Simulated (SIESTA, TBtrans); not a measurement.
# Transport through 5 atomic layers of InAs(001), As-terminated, between Mo(100) leads (relaxed at zero bias, lead layers held), part 2 of 3

Aim: how much does the transmission of 5 atomic layers of InAs(001), As-terminated, between Mo(100) leads (relaxed at zero bias, lead layers held) hang on the level of theory, and what does each level cost? The current runs along the third cell vector; the first and last atoms are layers of the leads.

SIESTA 5.4.2 and TBtrans 5.4.2; PBE, numerical atomic orbitals (DZP), PseudoDojo norm-conserving files converted to PSML; other levels are named step by step (the session's first sound run).

So far. Step 2 (Relaxation with the leads held): The path lists 7 of the run's 8 geometries; the energy of the last one is missing from the table. From the first geometry to the last the energy changes by -0.999 eV.

### 3. Bulk run of the lead

This step: PBE, numerical atomic orbitals (DZP), PseudoDojo norm-conserving files converted to PSML; periodic bulk run (SIESTA 5.4.2).

System of this step: principal layer of the lead. The cell holds 8 atoms: 8 Mo. Its edges and angles: a = 4.469 Å, b = 4.469 Å, c = 6.320 Å, α = 90.0°, β = 90.0°, γ = 90.0°. The structure's axis is c.

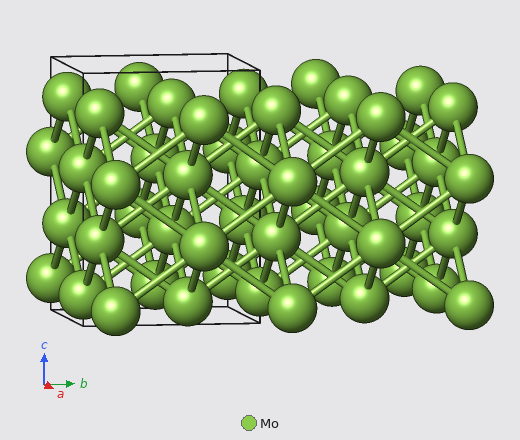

The cell of this step (molybdenum green). 2×2×1 cells are drawn. Some periodic images of atoms are drawn too.

The half-infinite leads enter through self-energies, which come from the Hamiltonian of one bulk principal layer. This run also gives the lead's Fermi level, to which the junction is matched.

The input, ELEC.fdf:

```
SystemLabel ELEC
NumberOfAtoms 8
NumberOfSpecies 3
%block ChemicalSpeciesLabel
  1 42 Mo
  2 33 As
  3 49 In
%endblock ChemicalSpeciesLabel
LatticeConstant 1.0 Ang
%block LatticeVectors
  4.468915 0.000000 0.000000
  0.000000 4.468915 0.000000
  0.000000 0.000000 6.320000
%endblock LatticeVectors
AtomicCoordinatesFormat Ang
%block AtomicCoordinatesAndAtomicSpecies
  0.000000 0.000000 0.790000 1
  2.234457 2.234457 0.790000 1
  2.234457 0.000000 2.370000 1
  0.000000 2.234457 2.370000 1
  0.000000 0.000000 3.950000 1
  2.234457 2.234457 3.950000 1
  2.234457 0.000000 5.530000 1
  0.000000 2.234457 5.530000 1
%endblock AtomicCoordinatesAndAtomicSpecies
XC.Functional GGA
XC.Authors PBE
PAO.BasisSize DZP
PAO.EnergyShift 0.01 Ry
PAO.SplitNorm 0.15
Mesh.Cutoff 300 Ry
ElectronicTemperature 300 K
Spin non-polarized
MaxSCFIterations 200
SCF.MustConverge true
SCF.DM.Tolerance 0.0001
SCF.H.Tolerance 0.001 eV
SCF.Mixer.Method Pulay
SCF.Mixer.Weight 0.05
SCF.Mixer.History 10
WriteMullikenPop 1
%block kgrid.MonkhorstPack
  6 0 0 0.0
  0 6 0 0.0
  0 0 16 0.0
%endblock kgrid.MonkhorstPack
Diag.ParallelOverK true
TS.HS.Save true
TS.DE.Save true
```

Command:

```
$ OMP_NUM_THREADS=1 mpirun -n 4 siesta ELEC.fdf > periodic.lead.out
```

The program printed:

```text
[set-up: chosen lines alone; mixer, timer, moment and ruler lines and repeats of a warning are left out throughout]
                           *  WELCOME TO SIESTA  *
reinit: Reading from file ELEC.fdf
reinit: System Label: ELEC
Semicore shell(s) with  8 electrons included in the valence for Mo
Semicore shell(s) with 10 electrons included in the valence for As
Semicore shell(s) with 10 electrons included in the valence for In
%block PAO.Basis                 # Define Basis set
# WARNING: This information might be incomplete!
Mo                    5                    # Species label, number of l-shells
 n=4   0   1                         # n, l, Nzeta
   2.931
   1.000
 n=5   0   2                         # n, l, Nzeta
   7.780      5.825
   1.000      1.000
 n=4   1   1                         # n, l, Nzeta
   3.346
   1.000
 n=5   1   1                         # n, l, Nzeta
   7.780
   1.000
 n=4   2   2                         # n, l, Nzeta
   5.681      3.889
   1.000      1.000
As                    4                    # Species label, number of l-shells
 n=4   0   2                         # n, l, Nzeta
   4.878      3.442
   1.000      1.000
 n=4   1   2                         # n, l, Nzeta
   6.330      4.543
   1.000      1.000
 n=3   2   1                         # n, l, Nzeta
   2.547
   1.000
 n=4   2   1                         # n, l, Nzeta
   6.330
   1.000
In                    4                    # Species label, number of l-shells
 n=5   0   2                         # n, l, Nzeta
   6.130      4.466
   1.000      1.000
 n=5   1   2                         # n, l, Nzeta
   8.345      6.217
   1.000      1.000
 n=4   2   1                         # n, l, Nzeta
   3.597
   1.000
 n=5   2   1                         # n, l, Nzeta
   8.345
   1.000
%endblock PAO.Basis
siesta: System type = bulk
initatomlists: Number of atoms, orbitals, and projectors:      8   152   144
redata: Spin configuration                          = none
redata: Mesh Cutoff                                 =   300.0000 Ry
redata: Max. number of SCF Iter                     =      200
Total number of electrons:   112.000000
siesta: k-grid: Number of k-points = 312
Attempting to read DM from file... Failed...
InitMesh: MESH = 48 x 48 x 72 = 165888
InitMesh: Mesh cutoff (required, used) =   300.000   318.846 Ry
[...]
iscf     Eharris(eV)        E_KS(eV)     FreeEng(eV)     dDmax    Ef(eV) dHmax(eV)
   scf:    1   -15228.026393   -15282.080020   -15282.086069  0.473146 -1.941998  6.671241
   scf:    2   -15285.446603   -15283.779786   -15283.787186  0.041579 -2.069887  6.099442
   scf:    3   -15297.134640   -15292.533701   -15292.544712  0.371680 -3.377809  0.167185
   scf:    4   -15292.480397   -15292.524088   -15292.534601  0.028680 -3.270029  0.376602
   scf:    5   -15292.563736   -15292.546920   -15292.557837  0.012454 -3.362046  0.092857
   scf:    6   -15292.549168   -15292.548451   -15292.559475  0.004490 -3.390117  0.005574
   scf:    7   -15292.548478   -15292.548469   -15292.559480  0.000588 -3.388212  0.004342
   scf:    8   -15292.548470   -15292.548470   -15292.559481  0.000040 -3.388454  0.003501
   scf:    9   -15292.548470   -15292.548470   -15292.559482  0.000014 -3.388521  0.003238
mix: Pulay -- inversion failed, > SVD [rank/size] 3 / 8
   scf:   10   -15292.548465   -15292.548468   -15292.559484  0.000174 -3.389556  0.000513
   scf:   11   -15292.548468   -15292.548468   -15292.559484  0.000011 -3.389479  0.000284
SCF Convergence by DM+H criterion
max |DM_out - DM_in|         :     0.0000109131
max |H_out - H_in|      (eV) :     0.0002835748
SCF cycle converged after 11 iterations
[...]
siesta: E_KS(eV) =           -15292.5485
[...]
Max    0.000007    constrained
[...]
siesta: Final energy (eV):
siesta:  Band Struct. =   -3197.837392
siesta:       Kinetic =    4821.119724
siesta:       Hartree =    1931.747084
siesta:         Edftu =       0.000000
siesta:       Eso     =       0.000000
siesta:    Ext. field =       0.000000
siesta:         Exch. =   -2067.482585
siesta:         Corr. =    -172.708916
siesta:     Bulk bias =       0.000000
siesta:   Exch.-corr. =   -2240.191501
siesta:  Ion-electron =   -9558.795285
siesta:       Ion-ion =  -10246.428490
siesta:       Ekinion =       0.000000
siesta: D3 dispersion =       0.000000
siesta:         Total =  -15292.548468
siesta:         Fermi =      -3.389479
[...]
WARNING: BASIS_ENTHALPY and BASIS_HARRIS_ENTHALPY files are deprecated. They will be removed in future releases.
[...]
Mulliken Atomic Populations:
Atom #   charge [q] valence [e]  Species
     1     0.000001   13.999999  Mo
     2    -0.000001   14.000001  Mo
     3     0.000000   14.000000  Mo
     4     0.000000   14.000000  Mo
     5     0.000001   13.999999  Mo
     6    -0.000001   14.000001  Mo
     7     0.000000   14.000000  Mo
     8     0.000000   14.000000  Mo
--------------------
 Total     0.000000
[...]
Job completed
Job completed
```

The job ended after 29 s (4 MPI ranks of Intel Xeon Platinum 8488C (Sapphire Rapids), shared host; peak memory 0.96 GiB).

This step gave:

```yaml
free_energy: -15292.5595 eV
fermi_energy: -3.389 eV
orbitals: 152
largest_coupling_past_the_next_principal_layer: 4.31e-7 eV
```

SIESTA lists orbital radii in bohr. The longest on the lead's atoms, 7.78 bohr, is 4.12 Å, so two such orbitals overlap up to 8.23 Å; the nearest atoms of layers two apart are 8.21 Å apart. The projectors of the pseudopotentials let the Hamiltonian reach a little farther than the overlap.

The open system couples each principal layer to its neighbours alone. The stored Hamiltonian's elements past the next layer are 4.3e-7 eV at most, small enough to leave out.

### 4. Self-consistent junction, 0 V, case PBE, DZP, periodic

This step: PBE, numerical atomic orbitals (DZP), PseudoDojo norm-conserving files converted to PSML; periodic run of the junction (SIESTA 5.4.2).

System of this step: 5 atomic layers of InAs(001), As-terminated, between Mo(100) leads as built, then relaxed. The cell holds 31 atoms: 26 Mo, 3 As and 2 In. Its edges and angles: a = 4.469 Å, b = 4.469 Å, c = 28.441 Å, α = 90.0°, β = 90.0°, γ = 90.0°. Regions: left electrode layer, 8 atoms (8 Mo); scattering region, 15 atoms (10 Mo, 3 As and 2 In); right electrode layer, 8 atoms (8 Mo). The structure's axis is c.

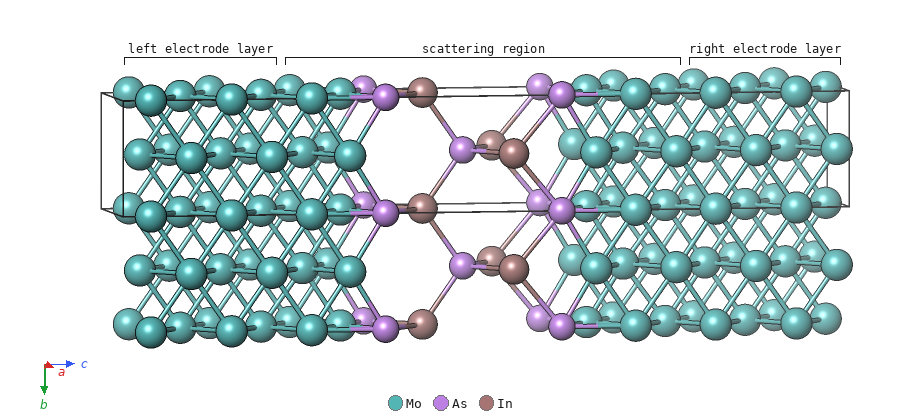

The cell of this step (molybdenum teal, arsenic purple, indium brown). 1×2×1 cells are drawn. Some periodic images of atoms are drawn too.

The junction runs as a periodic cell, and its Hamiltonian is saved for the transmission.

The input, DEV.fdf:

```
SystemLabel DEV
NumberOfAtoms 31
NumberOfSpecies 3
%block ChemicalSpeciesLabel
  1 42 Mo
  2 33 As
  3 49 In
%endblock ChemicalSpeciesLabel
LatticeConstant 1.0 Ang
%block LatticeVectors
  4.468915 0.000000 0.000000
  0.000000 4.468915 0.000000
  0.000000 0.000000 28.440815
%endblock LatticeVectors
AtomicCoordinatesFormat Ang
%block AtomicCoordinatesAndAtomicSpecies
  0.000000 0.000000 0.790000 1
  2.234457 2.234457 0.790000 1
  2.234457 0.000000 2.370000 1
  0.000000 2.234457 2.370000 1
  0.000000 0.000000 3.950000 1
  2.234457 2.234457 3.950000 1
  2.234457 0.000000 5.530000 1
  0.000000 2.234457 5.530000 1
  0.000001 0.000002 7.091546 1
  2.234459 2.234460 7.154995 1
  2.234458 0.000001 8.639472 1
  0.000001 2.234459 8.590128 1
  0.000001 0.000002 9.979176 2
  2.234457 -0.000000 11.856728 3
  2.234457 2.234457 13.431850 2
  -0.000000 2.234457 15.006181 3
  -0.000001 -0.000000 16.885996 2
  2.234457 -0.000001 18.280076 1
  -0.000001 2.234457 18.232060 1
  -0.000001 -0.000001 19.775568 1
  2.234457 2.234457 19.711733 1
  2.234457 -0.000001 21.360142 1
  -0.000001 2.234457 21.369518 1
  0.000000 0.000000 22.910815 1
  2.234457 2.234457 22.910815 1
  2.234457 0.000000 24.490815 1
  0.000000 2.234457 24.490815 1
  0.000000 0.000000 26.070815 1
  2.234457 2.234457 26.070815 1
  2.234457 0.000000 27.650815 1
  0.000000 2.234457 27.650815 1
%endblock AtomicCoordinatesAndAtomicSpecies
XC.Functional GGA
XC.Authors PBE
PAO.BasisSize DZP
PAO.EnergyShift 0.01 Ry
PAO.SplitNorm 0.15
Mesh.Cutoff 300 Ry
ElectronicTemperature 300 K
Spin non-polarized
MaxSCFIterations 200
SCF.MustConverge true
SCF.DM.Tolerance 0.0001
SCF.H.Tolerance 0.001 eV
SCF.Mixer.Method Pulay
SCF.Mixer.Weight 0.05
SCF.Mixer.History 10
WriteMullikenPop 1
%block kgrid.MonkhorstPack
  6 0 0 0.0
  0 6 0 0.0
  0 0 2 0.0
%endblock kgrid.MonkhorstPack
%block TS.Elecs
  Left
  Right
%endblock TS.Elecs
%block TS.Elec.Left
  HS ELEC.TSHS
  DM-init bulk
  chemical-potential Left
  semi-inf-direction -A3
  electrode-position 1
  bulk true
  Eta 0.0001 eV
  Out-of-core true
  tbt.Out-of-core false
%endblock TS.Elec.Left
%block TS.Elec.Right
  HS ELEC.TSHS
  DM-init bulk
  chemical-potential Right
  semi-inf-direction +A3
  electrode-position end -1
  bulk true
  Eta 0.0001 eV
  Out-of-core true
  tbt.Out-of-core false
%endblock TS.Elec.Right
%block TS.ChemPots
  Left
  Right
%endblock TS.ChemPots
%block TS.ChemPot.Left
  mu V/2
  contour.eq
    begin
      C-Left
      T-Left
    end
%endblock TS.ChemPot.Left
%block TS.Contour.C-Left
  part circle
  from -80.0 eV + V/2 to -10 kT + V/2
  points 40
  method g-legendre
%endblock TS.Contour.C-Left
%block TS.Contour.T-Left
  part tail
  from prev to inf
  points 10
  method g-fermi
%endblock TS.Contour.T-Left
%block TS.ChemPot.Right
  mu -V/2
  contour.eq
    begin
      C-Right
      T-Right
    end
%endblock TS.ChemPot.Right
%block TS.Contour.C-Right
  part circle
  from -80.0 eV - V/2 to -10 kT - V/2
  points 40
  method g-legendre
%endblock TS.Contour.C-Right
%block TS.Contour.T-Right
  part tail
  from prev to inf
  points 10
  method g-fermi
%endblock TS.Contour.T-Right
TS.Elecs.Neglect.Principal true
TS.Contours.Eq.Pole 2.5 eV
%block TS.Contours.nEq
  neq
%endblock TS.Contours.nEq
%block TS.Contour.nEq.neq
  part line
  from -|V|/2 - 5 kT to |V|/2 + 5 kT
  delta 0.02 eV
  method mid-rule
%endblock TS.Contour.nEq.neq
Diag.ParallelOverK true
SaveElectrostaticPotential true
DM.UseSaveDM true
SolutionMethod diagon
TS.HS.Save true
```

Command:

```
$ OMP_NUM_THREADS=1 mpirun -n 4 siesta DEV.fdf > periodic.scf0.out
```

The program printed:

```text
[set-up: chosen lines alone; mixer, timer, moment and ruler lines and repeats of a warning are left out throughout]
                           *  WELCOME TO SIESTA  *
reinit: Reading from file DEV.fdf
reinit: System Label: DEV
Semicore shell(s) with  8 electrons included in the valence for Mo
Semicore shell(s) with 10 electrons included in the valence for As
Semicore shell(s) with 10 electrons included in the valence for In
# WARNING: This information might be incomplete!
siesta: System type = bulk
initatomlists: Number of atoms, orbitals, and projectors:     31   584   558
redata: Spin configuration                          = none
redata: Mesh Cutoff                                 =   300.0000 Ry
redata: Max. number of SCF Iter                     =      200
Total number of electrons:   435.000000
siesta: k-grid: Number of k-points = 46
Attempting to read DM from file... Failed...
InitMesh: MESH = 48 x 48 x 300 = 691200
InitMesh: Mesh cutoff (required, used) =   300.000   307.511 Ry
[...]
iscf     Eharris(eV)        E_KS(eV)     FreeEng(eV)     dDmax    Ef(eV) dHmax(eV)
   scf:    1   -61601.855338   -61880.574909   -61880.609892  0.822315 -2.143509 40.643611
   scf:    2   -59480.869580   -61211.267416   -61211.324175  0.517365 -2.500413140.344581
   scf:    3   -61809.491436   -61933.267741   -61933.306963  0.492637 -2.431181 20.497844
   scf:    4   -61942.092880   -61940.465150   -61940.503109  0.093503 -2.532087 15.306407
   scf:    5   -61944.854348   -61944.294135   -61944.331543  0.039734 -2.559645 10.730635
   scf:    6   -61959.463487   -61952.385426   -61952.414145  0.094649 -2.730031  6.011827
   scf:    7   -61973.869435   -61965.969330   -61965.995411  0.311820 -3.236397  6.150587
   scf:    8   -61968.398088   -61967.324532   -61967.357836  0.045858 -3.319339  4.782920
   scf:    9   -61968.720133   -61968.355876   -61968.394356  0.045893 -3.387075  2.254938
   scf:   10   -61968.278955   -61968.378858   -61968.417755  0.017393 -3.408089  2.026599
   scf:   11   -61968.029153   -61968.380966   -61968.421248  0.021921 -3.416943  1.681143
   scf:   12   -61968.023622   -61968.406854   -61968.447018  0.017375 -3.442766  1.764942
   scf:   13   -61968.301874   -61968.479072   -61968.519484  0.006670 -3.432514  0.941051
   scf:   14   -61968.516127   -61968.513378   -61968.553701  0.003649 -3.439709  0.272406
   scf:   15   -61968.516020   -61968.515015   -61968.555234  0.001404 -3.443636  0.269022
   scf:   16   -61968.517788   -61968.516972   -61968.556987  0.002402 -3.447577  0.052391
   scf:   17   -61968.517405   -61968.517218   -61968.557166  0.000497 -3.448234  0.038392
   scf:   18   -61968.517375   -61968.517308   -61968.557242  0.000385 -3.449664  0.028850
   scf:   19   -61968.517423   -61968.517368   -61968.557285  0.000216 -3.450388  0.019987
   scf:   20   -61968.517560   -61968.517471   -61968.557349  0.000461 -3.451727  0.007162
   scf:   21   -61968.517556   -61968.517516   -61968.557368  0.000164 -3.451934  0.007033
   scf:   22   -61968.517558   -61968.517537   -61968.557375  0.000103 -3.451887  0.007200
   scf:   23   -61968.517570   -61968.517554   -61968.557379  0.000078 -3.451915  0.005589
   scf:   24   -61968.517576   -61968.517565   -61968.557382  0.000095 -3.451985  0.003624
   scf:   25   -61968.517569   -61968.517567   -61968.557383  0.000014 -3.452074  0.002930
   scf:   26   -61968.517570   -61968.517569   -61968.557384  0.000039 -3.452138  0.002518
   scf:   27   -61968.517568   -61968.517569   -61968.557384  0.000060 -3.452308  0.001766
   scf:   28   -61968.517569   -61968.517569   -61968.557384  0.000032 -3.452397  0.001411
   scf:   29   -61968.517570   -61968.517570   -61968.557385  0.000027 -3.452402  0.000962
SCF Convergence by DM+H criterion
max |DM_out - DM_in|         :     0.0000271430
max |H_out - H_in|      (eV) :     0.0009618640
SCF cycle converged after 29 iterations
[...]
siesta: E_KS(eV) =           -61968.5176
[...]
Max    0.499581    constrained
[...]
siesta: Final energy (eV):
siesta:  Band Struct. =  -12122.480903
siesta:       Kinetic =   24186.749853
siesta:       Hartree =   39700.192176
siesta:         Edftu =       0.000000
siesta:       Eso     =       0.000000
siesta:    Ext. field =       0.000000
siesta:         Exch. =   -9585.895097
siesta:         Corr. =    -724.608767
siesta:     Bulk bias =       0.000000
siesta:   Exch.-corr. =  -10310.503864
siesta:  Ion-electron = -106218.639611
siesta:       Ion-ion =   -9326.316124
siesta:       Ekinion =       0.000000
siesta: D3 dispersion =       0.000000
siesta:         Total =  -61968.517570
siesta:         Fermi =      -3.452402
siesta: Atomic forces (eV/Ang):
siesta:      1   -0.000007   -0.000007    0.006976
siesta:      2    0.000006    0.000006    0.030098
siesta:      3    0.000006   -0.000007   -0.108267
siesta:      4   -0.000007    0.000005   -0.211971
siesta:      5   -0.000006   -0.000006    0.332444
siesta:      6    0.000006    0.000006    0.427614
siesta:      7    0.000010    0.000005   -0.125851
siesta:      8    0.000001    0.000013   -0.184694
siesta:      9   -0.000003   -0.000004   -0.385177
siesta:     10   -0.000006   -0.000010   -0.209481
siesta:     11    0.000009    0.000003    0.001015
siesta:     12    0.000000    0.000007    0.187523
siesta:     13   -0.000008   -0.000001    0.203167
siesta:     14    0.000003   -0.000003   -0.141895
siesta:     15    0.000003    0.000003   -0.004434
siesta:     16   -0.000002    0.000001    0.163296
siesta:     17    0.000018   -0.000004   -0.175686
siesta:     18   -0.000007    0.000000   -0.154660
siesta:     19    0.000001   -0.000000    0.056177
siesta:     20    0.000003    0.000004    0.499581
siesta:     21   -0.000007   -0.000006    0.289656
siesta:     22   -0.000003    0.000004   -0.221817
siesta:     23    0.000003   -0.000004   -0.403830
siesta:     24   -0.000007   -0.000007   -0.139169
siesta:     25    0.000001    0.000001   -0.273335
siesta:     26    0.000005   -0.000007    0.340770
siesta:     27   -0.000007    0.000005    0.253785
siesta:     28   -0.000007   -0.000007   -0.032613
siesta:     29    0.000006    0.000006   -0.056681
siesta:     30    0.000005   -0.000007    0.021093
siesta:     31   -0.000007    0.000005    0.026719
siesta: ----------------------------------------
siesta:    Tot    0.000004   -0.000005    0.010352
[...]
WARNING: BASIS_ENTHALPY and BASIS_HARRIS_ENTHALPY files are deprecated. They will be removed in future releases.
[...]
Mulliken Atomic Populations:
Atom #   charge [q] valence [e]  Species
     1    -0.001258   14.001258  Mo
     2    -0.003472   14.003472  Mo
     3     0.006339   13.993661  Mo
     4     0.005265   13.994735  Mo
     5     0.005163   13.994837  Mo
     6    -0.013465   14.013465  Mo
     7    -0.000854   14.000854  Mo
     8     0.007625   13.992375  Mo
     9     0.015647   13.984353  Mo
    10    -0.225492   14.225492  Mo
    11     0.180460   13.819540  Mo
    12     0.060247   13.939753  Mo
    13     0.009778   14.990222  As
    14    -0.200115   13.200115  In
    15     0.304387   14.695613  As
    16    -0.200630   13.200630  In
    17     0.007519   14.992481  As
    18     0.060871   13.939129  Mo
    19     0.178792   13.821208  Mo
    20     0.016179   13.983821  Mo
    21    -0.222253   14.222253  Mo
    22     0.007880   13.992120  Mo
    23    -0.000337   14.000337  Mo
    24     0.005073   13.994927  Mo
    25    -0.013033   14.013033  Mo
    26     0.002031   13.997969  Mo
    27     0.005270   13.994730  Mo
    28     0.001523   13.998477  Mo
    29    -0.000625   14.000625  Mo
    30     0.000602   13.999398  Mo
    31     0.000881   13.999119  Mo
--------------------
 Total     0.000000
[...]
Job completed
Job completed
```

Wall time 4.1 min (4 MPI ranks); peak memory 1.6 GiB.

This step gave:

- free energy: -61968.5574 eV
- Fermi energy: -3.452 eV
- orbitals: 584
- lead step: 0.002095 eV

This run is periodic; the leads' self-energies come in only at the next step. Counted from each run's Fermi level, the end layer's on-site energies lie 0.0021 eV from those of the bulk electrode, a small step on average. The largest force on an atom between the electrode layers is 0.50 eV/Å.

[end of part 2 of 3]

[Logs are printed without paths, hosts, clocks, repeated set-up lines and the standing remarks that a program may print on its own settings, such as how far it seeks lower states.]

[Hosts, paths, dates, database ids (printed as entryN), source tags and the programs' standing remarks are cut or masked in the printed files.]

[The hand estimate by Mott's formula is printed only where it lies within 25 % of the full integral.]
